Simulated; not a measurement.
SiH2Cl2O: molecular dynamics (part 1 of 4)

- system: SiH2Cl2O
- method: RKS PBE-D4/def2-SVP

It belongs to a series of runs on one base structure; here: dynamics from the start. Figures and captions count atoms from 1; the log counts them from 0 in places.

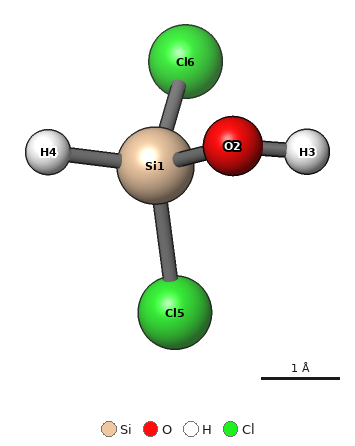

The starting structure (ball-and-stick view, seen at a tilt; atoms are numbered from 1 in the order of the input). Bond lengths as drawn: Cl–Si 2.07 Å, H–O 0.97 Å, H–Si 1.49 Å and O–Si 1.66 Å.

Input file
```yaml
crystal:
  periodic: [false, false, false]
  atoms:
    - { symbol: Si, position_ang: [-0.027159, -0.031496, -0.007886] }
    - { symbol: O, position_ang: [-0.007942, -0.092145, 1.64877] }
    - { symbol: H, position_ang: [-0.873321, -0.126122, 2.095418] }
    - { symbol: H, position_ang: [1.390538, 0.005041, -0.448798] }
    - { symbol: Cl, position_ang: [-1.034832, 1.64747, -0.685734] }
    - { symbol: Cl, position_ang: [-0.986385, -1.684148, -0.809471] }
basis:
  gaussian: { orbitals: def2-SVP }
hamiltonian:
  xc: pbe
  dispersion: d4
md:
  timestep: 0.5
  n_steps: 100
  ensemble: nvt_langevin
  temperature: 700.0
  initial_velocities: maxwell_boltzmann
  seed: 306992
  friction: 0.02
  masses: [{ species: H, mass: 2.014 }]
```

Command:
```bash
dft run input.yaml --threads 1 --pin off --max-ram 2048MiB --backend cpu --events-out ev --progress --plain --runs-dir out
```

Output
```
Engine: dft, x86_64-unknown-linux-gnu
Functional definition: PBE
  parameter kappa = 0.804
  parameter beta = 0.06672455060314922
  exchange = pbe_x(kappa = kappa, mu = beta*pi^2/3)
  correlation = pbe_c(beta = beta)
845 factors; their error is unknown
mean field evaluation 1: about -34972.9485 eV, gradient 5.3e1 eV
mean field evaluation 2: about -34940.7824 eV, gradient 1.3e2 eV
mean field evaluation 4: about -34977.9013 eV, gradient 5.4e0 eV
mean field evaluation 8: about -34977.9115 eV, gradient 9.9e-2 eV
mean field -34977.91155836 eV, -1285.4145408896 hartree, gradient 3.9e-5 eV, S^2 0.000000; 0 other end points of the search recorded, 0 dependent functions left out
the calculation of the forces begins
reference -34977.91158506 eV, -1285.4145418709 hartree; 29, 29 occupied and 49, 49 virtual orbitals, 845 factors
md step     0: t =     0.00 fs  T =   583.3 K  F+E_penalty+E_count = -34978.07700244 eV  E_kin = 0.452410 eV  (24 SCF iters)
these checks for a lower state are left out or cut short: starts, cluster_reference, orbital_swaps, neighbouring_geometries, increment
845 factors; their error is unknown
mean field evaluation 16: about -34977.9629 eV, gradient 8.3e-1 eV
mean field -34977.90557932 eV, -1285.4143211640 hartree, gradient 2.1e-5 eV, S^2 0.000000; 0 other end points of the search recorded, 0 dependent functions left out
the calculation of the forces begins
reference -34977.90560601 eV, -1285.4143221450 hartree; 29, 29 occupied and 49, 49 virtual orbitals, 845 factors
md step     1: t =     0.50 fs  T =   623.2 K  F+E_penalty+E_count = -34978.07095224 eV  E_kin = 0.483360 eV  (27 SCF iters)
[... from here on the SCF iterations and repeated set-up lines of each step are left out, up to the last step ...]
md step     2: t =     1.00 fs  T =   701.0 K  F+E_penalty+E_count = -34978.05189260 eV  E_kin = 0.543641 eV  (27 SCF iters)
md step     3: t =     1.50 fs  T =   686.3 K  F+E_penalty+E_count = -34978.01916874 eV  E_kin = 0.532289 eV  (27 SCF iters)
md step     4: t =     2.00 fs  T =   631.7 K  F+E_penalty+E_count = -34977.97622794 eV  E_kin = 0.489926 eV  (27 SCF iters)
md step     5: t =     2.50 fs  T =   588.2 K  F+E_penalty+E_count = -34977.92891028 eV  E_kin = 0.456159 eV  (27 SCF iters)
md step     6: t =     3.00 fs  T =   473.1 K  F+E_penalty+E_count = -34977.88382451 eV  E_kin = 0.366926 eV  (27 SCF iters)
md step     7: t =     3.50 fs  T =   447.2 K  F+E_penalty+E_count = -34977.84968043 eV  E_kin = 0.346797 eV  (27 SCF iters)
md step     8: t =     4.00 fs  T =   486.2 K  F+E_penalty+E_count = -34977.83335980 eV  E_kin = 0.377107 eV  (27 SCF iters)
md step     9: t =     4.50 fs  T =   527.4 K  F+E_penalty+E_count = -34977.83572529 eV  E_kin = 0.409060 eV  (27 SCF iters)
md step    10: t =     5.00 fs  T =   550.1 K  F+E_penalty+E_count = -34977.84920126 eV  E_kin = 0.426653 eV  (27 SCF iters)
md step    11: t =     5.50 fs  T =   624.2 K  F+E_penalty+E_count = -34977.86999904 eV  E_kin = 0.484119 eV  (27 SCF iters)
md step    12: t =     6.00 fs  T =   714.7 K  F+E_penalty+E_count = -34977.89604048 eV  E_kin = 0.554329 eV  (26 SCF iters)
md step    13: t =     6.50 fs  T =   835.0 K  F+E_penalty+E_count = -34977.91881215 eV  E_kin = 0.647600 eV  (27 SCF iters)
md step    14: t =     7.00 fs  T =   887.2 K  F+E_penalty+E_count = -34977.93062231 eV  E_kin = 0.688110 eV  (27 SCF iters, 3 dispersion substeps)
md step    15: t =     7.50 fs  T =  1078.5 K  F+E_penalty+E_count = -34977.92788093 eV  E_kin = 0.836478 eV  (27 SCF iters, 3 dispersion substeps)
md step    16: t =     8.00 fs  T =  1059.5 K  F+E_penalty+E_count = -34977.91136439 eV  E_kin = 0.821671 eV  (27 SCF iters, 3 dispersion substeps)
md step    17: t =     8.50 fs  T =   994.2 K  F+E_penalty+E_count = -34977.88626744 eV  E_kin = 0.771043 eV  (26 SCF iters, 3 dispersion substeps)
md step    18: t =     9.00 fs  T =   898.0 K  F+E_penalty+E_count = -34977.85559797 eV  E_kin = 0.696458 eV  (27 SCF iters, 3 dispersion substeps)
md step    19: t =     9.50 fs  T =   881.3 K  F+E_penalty+E_count = -34977.82800379 eV  E_kin = 0.683518 eV  (27 SCF iters, 3 dispersion substeps)
md step    20: t =    10.00 fs  T =   846.6 K  F+E_penalty+E_count = -34977.80335288 eV  E_kin = 0.656619 eV  (27 SCF iters, 3 dispersion substeps)
md step    21: t =    10.50 fs  T =   845.0 K  F+E_penalty+E_count = -34977.78039170 eV  E_kin = 0.655315 eV  (26 SCF iters, 3 dispersion substeps)
md step    22: t =    11.00 fs  T =   827.3 K  F+E_penalty+E_count = -34977.75548591 eV  E_kin = 0.641620 eV  (26 SCF iters, 3 dispersion substeps)
md step    23: t =    11.50 fs  T =   840.9 K  F+E_penalty+E_count = -34977.72027935 eV  E_kin = 0.652186 eV  (26 SCF iters, 3 dispersion substeps)
md step    24: t =    12.00 fs  T =   720.8 K  F+E_penalty+E_count = -34977.67501982 eV  E_kin = 0.558993 eV  (26 SCF iters, 3 dispersion substeps)
md step    25: t =    12.50 fs  T =   630.0 K  F+E_penalty+E_count = -34977.62647746 eV  E_kin = 0.488635 eV  (26 SCF iters, 3 dispersion substeps)
md step    26: t =    13.00 fs  T =   595.4 K  F+E_penalty+E_count = -34977.58126203 eV  E_kin = 0.461762 eV  (26 SCF iters, 3 dispersion substeps)
md step    27: t =    13.50 fs  T =   625.9 K  F+E_penalty+E_count = -34977.54167214 eV  E_kin = 0.485460 eV  (26 SCF iters, 3 dispersion substeps)
md step    28: t =    14.00 fs  T =   602.5 K  F+E_penalty+E_count = -34977.51081037 eV  E_kin = 0.467306 eV  (26 SCF iters, 3 dispersion substeps)
md step    29: t =    14.50 fs  T =   591.2 K  F+E_penalty+E_count = -34977.49290855 eV  E_kin = 0.458537 eV  (26 SCF iters, 3 dispersion substeps)
md step    30: t =    15.00 fs  T =   569.2 K  F+E_penalty+E_count = -34977.48828517 eV  E_kin = 0.441423 eV  (26 SCF iters, 3 dispersion substeps)
md step    31: t =    15.50 fs  T =   524.0 K  F+E_penalty+E_count = -34977.49451205 eV  E_kin = 0.406396 eV  (26 SCF iters, 3 dispersion substeps)
md step    32: t =    16.00 fs  T =   555.1 K  F+E_penalty+E_count = -34977.51551699 eV  E_kin = 0.430482 eV  (26 SCF iters, 3 dispersion substeps)
md step    33: t =    16.50 fs  T =   709.3 K  F+E_penalty+E_count = -34977.55567179 eV  E_kin = 0.550115 eV  (26 SCF iters, 3 dispersion substeps)
md step    34: t =    17.00 fs  T =   741.1 K  F+E_penalty+E_count = -34977.60679603 eV  E_kin = 0.574789 eV  (26 SCF iters, 3 dispersion substeps)
md step    35: t =    17.50 fs  T =   849.3 K  F+E_penalty+E_count = -34977.66087562 eV  E_kin = 0.658687 eV  (26 SCF iters, 3 dispersion substeps)
md step    36: t =    18.00 fs  T =   837.4 K  F+E_penalty+E_count = -34977.71597066 eV  E_kin = 0.649432 eV  (26 SCF iters, 3 dispersion substeps)
md step    37: t =    18.50 fs  T =   886.9 K  F+E_penalty+E_count = -34977.76640198 eV  E_kin = 0.687820 eV  (26 SCF iters, 3 dispersion substeps)
md step    38: t =    19.00 fs  T =   894.0 K  F+E_penalty+E_count = -34977.80326252 eV  E_kin = 0.693343 eV  (26 SCF iters, 3 dispersion substeps)
md step    39: t =    19.50 fs  T =   869.5 K  F+E_penalty+E_count = -34977.82586380 eV  E_kin = 0.674338 eV  (26 SCF iters, 3 dispersion substeps)
md step    40: t =    20.00 fs  T =   842.5 K  F+E_penalty+E_count = -34977.83938382 eV  E_kin = 0.653414 eV  (26 SCF iters, 3 dispersion substeps)
md step    41: t =    20.50 fs  T =   788.0 K  F+E_penalty+E_count = -34977.84950777 eV  E_kin = 0.611163 eV  (26 SCF iters, 3 dispersion substeps)
md step    42: t =    21.00 fs  T =   834.8 K  F+E_penalty+E_count = -34977.86284894 eV  E_kin = 0.647431 eV  (27 SCF iters, 3 dispersion substeps)
md step    43: t =    21.50 fs  T =   802.3 K  F+E_penalty+E_count = -34977.87806200 eV  E_kin = 0.622255 eV  (27 SCF iters, 3 dispersion substeps)
md step    44: t =    22.00 fs  T =   839.6 K  F+E_penalty+E_count = -34977.88532726 eV  E_kin = 0.651153 eV  (27 SCF iters, 3 dispersion substeps)
md step    45: t =    22.50 fs  T =   824.8 K  F+E_penalty+E_count = -34977.87854767 eV  E_kin = 0.639680 eV  (27 SCF iters, 3 dispersion substeps)
md step    46: t =    23.00 fs  T =   812.8 K  F+E_penalty+E_count = -34977.85454750 eV  E_kin = 0.630391 eV  (26 SCF iters, 3 dispersion substeps)
md step    47: t =    23.50 fs  T =   743.6 K  F+E_penalty+E_count = -34977.81298727 eV  E_kin = 0.576709 eV  (27 SCF iters, 3 dispersion substeps)
md step    48: t =    24.00 fs  T =   679.9 K  F+E_penalty+E_count = -34977.76178826 eV  E_kin = 0.527306 eV  (27 SCF iters, 3 dispersion substeps)
md step    49: t =    24.50 fs  T =   600.0 K  F+E_penalty+E_count = -34977.70950098 eV  E_kin = 0.465334 eV  (27 SCF iters, 3 dispersion substeps)
md step    50: t =    25.00 fs  T =   585.1 K  F+E_penalty+E_count = -34977.66542585 eV  E_kin = 0.453769 eV  (27 SCF iters, 3 dispersion substeps)
md step    51: t =    25.50 fs  T =   562.7 K  F+E_penalty+E_count = -34977.63713059 eV  E_kin = 0.436422 eV  (26 SCF iters, 3 dispersion substeps)
md step    52: t =    26.00 fs  T =   520.1 K  F+E_penalty+E_count = -34977.63059374 eV  E_kin = 0.403405 eV  (27 SCF iters, 3 dispersion substeps)
md step    53: t =    26.50 fs  T =   538.9 K  F+E_penalty+E_count = -34977.65247823 eV  E_kin = 0.417979 eV  (27 SCF iters, 3 dispersion substeps)
md step    54: t =    27.00 fs  T =   640.1 K  F+E_penalty+E_count = -34977.70556080 eV  E_kin = 0.496471 eV  (27 SCF iters, 3 dispersion substeps)
md step    55: t =    27.50 fs  T =   759.8 K  F+E_penalty+E_count = -34977.78045265 eV  E_kin = 0.589244 eV  (27 SCF iters, 3 dispersion substeps)
md step    56: t =    28.00 fs  T =   880.1 K  F+E_penalty+E_count = -34977.86027209 eV  E_kin = 0.682546 eV  (27 SCF iters, 3 dispersion substeps)
md step    57: t =    28.50 fs  T =   984.5 K  F+E_penalty+E_count = -34977.93379537 eV  E_kin = 0.763510 eV  (26 SCF iters, 3 dispersion substeps)
md step    58: t =    29.00 fs  T =  1022.8 K  F+E_penalty+E_count = -34977.99044068 eV  E_kin = 0.793207 eV  (27 SCF iters, 3 dispersion substeps)
md step    59: t =    29.50 fs  T =  1071.9 K  F+E_penalty+E_count = -34978.02412963 eV  E_kin = 0.831305 eV  (27 SCF iters, 3 dispersion substeps)
md step    60: t =    30.00 fs  T =  1097.5 K  F+E_penalty+E_count = -34978.03608350 eV  E_kin = 0.851175 eV  (27 SCF iters, 3 dispersion substeps)
md step    61: t =    30.50 fs  T =  1081.2 K  F+E_penalty+E_count = -34978.02894100 eV  E_kin = 0.838544 eV  (27 SCF iters, 3 dispersion substeps)
md step    62: t =    31.00 fs  T =  1118.5 K  F+E_penalty+E_count = -34978.00494297 eV  E_kin = 0.867492 eV  (27 SCF iters, 3 dispersion substeps)
md step    63: t =    31.50 fs  T =  1015.4 K  F+E_penalty+E_count = -34977.97038581 eV  E_kin = 0.787541 eV  (27 SCF iters, 3 dispersion substeps)
md step    64: t =    32.00 fs  T =   980.3 K  F+E_penalty+E_count = -34977.93024231 eV  E_kin = 0.760270 eV  (27 SCF iters, 3 dispersion substeps)
md step    65: t =    32.50 fs  T =   885.9 K  F+E_penalty+E_count = -34977.89113339 eV  E_kin = 0.687056 eV  (27 SCF iters, 3 dispersion substeps)
md step    66: t =    33.00 fs  T =   827.6 K  F+E_penalty+E_count = -34977.85851574 eV  E_kin = 0.641841 eV  (27 SCF iters, 3 dispersion substeps)
md step    67: t =    33.50 fs  T =   778.2 K  F+E_penalty+E_count = -34977.83020656 eV  E_kin = 0.603549 eV  (27 SCF iters, 3 dispersion substeps)
md step    68: t =    34.00 fs  T =   719.4 K  F+E_penalty+E_count = -34977.80396933 eV  E_kin = 0.557937 eV  (27 SCF iters, 3 dispersion substeps)
md step    69: t =    34.50 fs  T =   612.6 K  F+E_penalty+E_count = -34977.77992327 eV  E_kin = 0.475087 eV  (27 SCF iters, 3 dispersion substeps)
md step    70: t =    35.00 fs  T =   563.6 K  F+E_penalty+E_count = -34977.75744387 eV  E_kin = 0.437094 eV  (27 SCF iters, 3 dispersion substeps)
md step    71: t =    35.50 fs  T =   536.0 K  F+E_penalty+E_count = -34977.73770567 eV  E_kin = 0.415680 eV  (27 SCF iters, 3 dispersion substeps)
md step    72: t =    36.00 fs  T =   481.7 K  F+E_penalty+E_count = -34977.72040291 eV  E_kin = 0.373619 eV  (27 SCF iters, 3 dispersion substeps)
md step    73: t =    36.50 fs  T =   453.2 K  F+E_penalty+E_count = -34977.70305080 eV  E_kin = 0.351500 eV  (27 SCF iters, 3 dispersion substeps)
md step    74: t =    37.00 fs  T =   422.2 K  F+E_penalty+E_count = -34977.68716763 eV  E_kin = 0.327470 eV  (27 SCF iters, 3 dispersion substeps)
md step    75: t =    37.50 fs  T =   395.2 K  F+E_penalty+E_count = -34977.67689761 eV  E_kin = 0.306467 eV  (27 SCF iters, 3 dispersion substeps)
md step    76: t =    38.00 fs  T =   393.5 K  F+E_penalty+E_count = -34977.67637017 eV  E_kin = 0.305213 eV  (27 SCF iters, 3 dispersion substeps)
md step    77: t =    38.50 fs  T =   396.6 K  F+E_penalty+E_count = -34977.68645445 eV  E_kin = 0.307605 eV  (26 SCF iters, 3 dispersion substeps)
md step    78: t =    39.00 fs  T =   387.5 K  F+E_penalty+E_count = -34977.70514437 eV  E_kin = 0.300539 eV  (27 SCF iters, 3 dispersion substeps)
md step    79: t =    39.50 fs  T =   420.8 K  F+E_penalty+E_count = -34977.72842587 eV  E_kin = 0.326382 eV  (27 SCF iters, 3 dispersion substeps)
md step    80: t =    40.00 fs  T =   479.4 K  F+E_penalty+E_count = -34977.75587113 eV  E_kin = 0.371798 eV  (27 SCF iters, 3 dispersion substeps)
md step    81: t =    40.50 fs  T =   530.8 K  F+E_penalty+E_count = -34977.78678993 eV  E_kin = 0.411645 eV  (27 SCF iters, 3 dispersion substeps)
md step    82: t =    41.00 fs  T =   635.9 K  F+E_penalty+E_count = -34977.81805652 eV  E_kin = 0.493213 eV  (27 SCF iters, 3 dispersion substeps)
md step    83: t =    41.50 fs  T =   638.5 K  F+E_penalty+E_count = -34977.84303738 eV  E_kin = 0.495228 eV  (27 SCF iters, 3 dispersion substeps)
md step    84: t =    42.00 fs  T =   702.7 K  F+E_penalty+E_count = -34977.85821809 eV  E_kin = 0.545009 eV  (27 SCF iters, 3 dispersion substeps)
md step    85: t =    42.50 fs  T =   683.6 K  F+E_penalty+E_count = -34977.86300707 eV  E_kin = 0.530177 eV  (27 SCF iters, 3 dispersion substeps)
md step    86: t =    43.00 fs  T =   681.8 K  F+E_penalty+E_count = -34977.85606306 eV  E_kin = 0.528759 eV  (27 SCF iters, 3 dispersion substeps)
md step    87: t =    43.50 fs  T =   654.9 K  F+E_penalty+E_count = -34977.83580186 eV  E_kin = 0.507922 eV  (28 SCF iters, 3 dispersion substeps)
md step    88: t =    44.00 fs  T =   600.5 K  F+E_penalty+E_count = -34977.80006522 eV  E_kin = 0.465735 eV  (28 SCF iters, 3 dispersion substeps)
md step    89: t =    44.50 fs  T =   588.8 K  F+E_penalty+E_count = -34977.74976383 eV  E_kin = 0.456682 eV  (28 SCF iters, 3 dispersion substeps)
md step    90: t =    45.00 fs  T =   523.2 K  F+E_penalty+E_count = -34977.68869809 eV  E_kin = 0.405770 eV  (28 SCF iters, 3 dispersion substeps)
md step    91: t =    45.50 fs  T =   392.8 K  F+E_penalty+E_count = -34977.62803613 eV  E_kin = 0.304662 eV  (28 SCF iters, 3 dispersion substeps)
md step    92: t =    46.00 fs  T =   399.0 K  F+E_penalty+E_count = -34977.57649880 eV  E_kin = 0.309442 eV  (28 SCF iters, 3 dispersion substeps)
md step    93: t =    46.50 fs  T =   294.5 K  F+E_penalty+E_count = -34977.53899888 eV  E_kin = 0.228437 eV  (28 SCF iters, 3 dispersion substeps)
md step    94: t =    47.00 fs  T =   307.7 K  F+E_penalty+E_count = -34977.51826588 eV  E_kin = 0.238623 eV  (28 SCF iters, 3 dispersion substeps)
md step    95: t =    47.50 fs  T =   345.9 K  F+E_penalty+E_count = -34977.51586900 eV  E_kin = 0.268263 eV  (28 SCF iters, 3 dispersion substeps)
md step    96: t =    48.00 fs  T =   372.8 K  F+E_penalty+E_count = -34977.53683763 eV  E_kin = 0.289142 eV  (26 SCF iters, 3 dispersion substeps)
md step    97: t =    48.50 fs  T =   472.1 K  F+E_penalty+E_count = -34977.57746474 eV  E_kin = 0.366158 eV  (28 SCF iters, 3 dispersion substeps)
md step    98: t =    49.00 fs  T =   496.5 K  F+E_penalty+E_count = -34977.62550241 eV  E_kin = 0.385068 eV  (28 SCF iters, 3 dispersion substeps)
md step    99: t =    49.50 fs  T =   558.6 K  F+E_penalty+E_count = -34977.67366658 eV  E_kin = 0.433229 eV  (28 SCF iters, 3 dispersion substeps)
these checks for a lower state are left out or cut short: starts, cluster_reference, orbital_swaps, neighbouring_geometries, increment
845 factors; their error is unknown
mean field evaluation 800: about -34977.5586 eV, gradient 6.2e-2 eV
mean field -34977.55863992 eV, -1285.4015713765 hartree, gradient 9.5e-6 eV, S^2 0.000000; 0 other end points of the search recorded, 0 dependent functions left out
the calculation of the forces begins
reference -34977.55866635 eV, -1285.4015723477 hartree; 29, 29 occupied and 49, 49 virtual orbitals, 845 factors
845 factors; their error is unknown
mean field -34977.55863992 eV, -1285.4015713765 hartree, gradient 9.2e-6 eV, S^2 0.000000; 1 other end points of the search recorded, 0 dependent functions left out
the calculation of the forces begins
reference -34977.55866635 eV, -1285.4015723477 hartree; 29, 29 occupied and 49, 49 virtual orbitals, 845 factors
md step   100: t =    50.00 fs  T =   626.9 K  F+E_penalty+E_count = -34977.72168497 eV  E_kin = 0.486204 eV  (26 SCF iters, 3 dispersion substeps)
```

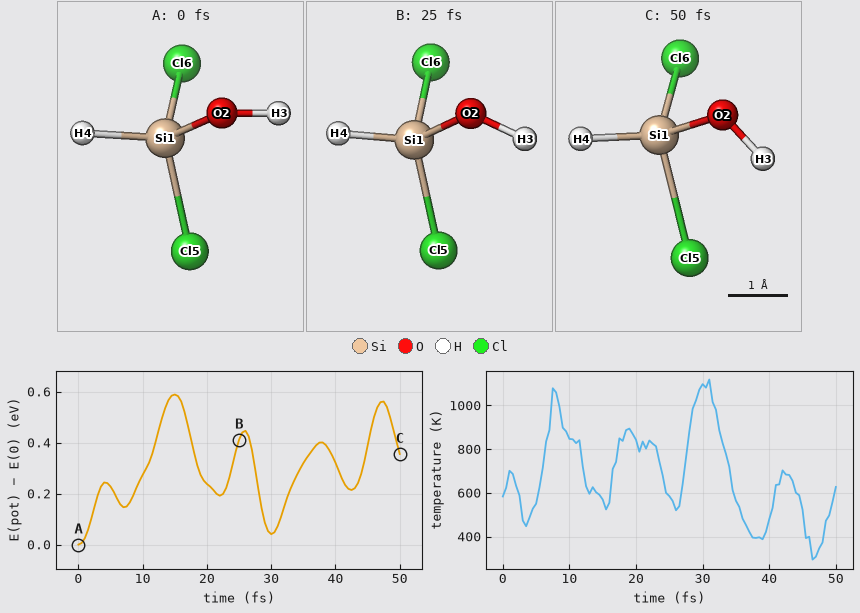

Frames of the molecular dynamics (ball-and-stick, seen at a tilt) above the curves, on which the letters mark them. The trajectory kept here has 101 frames over 50 fs. The temperature starts at 583 K, ranges from 295 to 1119 K and averages 630 K over the second half. The potential energy ends 0.355 eV above its first value. After an unweighted best fit of the last frame on the first, the root-mean-square displacement is 0.27 Å, and H3 has moved furthest (0.48 Å).

Cost: the PBE-D4/def2-SVP dynamics run behind this (6 atoms in its input) took 2.2 min (wall time) on one thread of Intel Xeon Platinum 8488C (Sapphire Rapids), with a peak memory of 0.16 GiB. The host was shared, so the time is rough. The program was a development build.
